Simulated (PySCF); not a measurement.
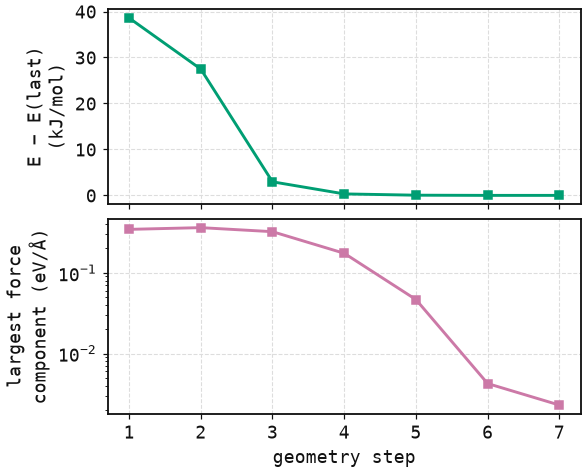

History of a geometry optimisation. The start has point group D2, which is kept, and the end D2d. A held symmetry can leave a saddle point.

System: ReF4 molecule, multiplicity 2.
Method: UKS-based B3LYP, Re def2-SVP with ECP60, F def2-SVP; non-relativistic Hamiltonian with scalar-relativistic core potentials; density fitting (PySCF).

### How did it end, and what did it gain?

The optimisation met its thresholds at geometry 7, counting the start as the first. The energy fell by about 39 kJ/mol from the first step to the last. The largest force component goes from about 0.35 eV/Å at the start to 2.3 × 10⁻³ eV/Å at the end.

### By which step was nine tenths of the energy gained?

By step 3 of 7.

The PySCF run behind this (5 atoms in its input) took 14 s of wall time on 4 threads (processor not recorded).
